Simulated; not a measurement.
# AlN and GaN: how the bands change down the column

AlN and GaN in single layers of one structure, both computed with PBEsol. They differ in one element alone, Al and Ga, which stand in one column of the periodic table. Each panel has its zero at its own valence-band top.

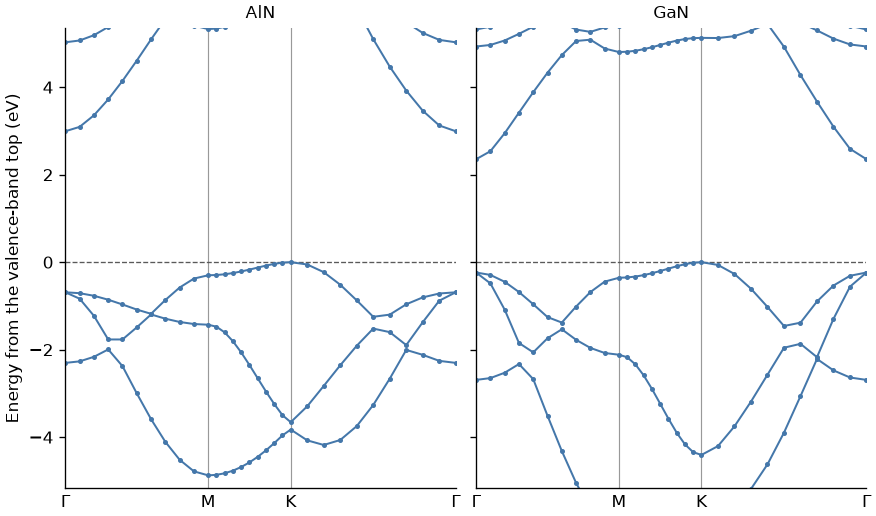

| compound | a (Å) | gap on the path (eV) | kind | valence top | conduction bottom |
| --- | --- | --- | --- | --- | --- |
| AlN | 3.11 | 2.99 | indirect | K | Γ |
| GaN | 3.18 | 2.35 | indirect | K | Γ |

From AlN to GaN the gap falls, from 2.99 to 2.35 eV. Both gaps are indirect on this path.

Wall times of the underlying runs (SCF and bands, PBEsol, 2 atoms, k-mesh 9×9×1, cutoff 420 eV), all on 8 threads of Arm Neoverse V1, shared host:

| formula | wall time |
| --- | --- |
| GaN | 1.5 s |
| AlN | 1.2 s |
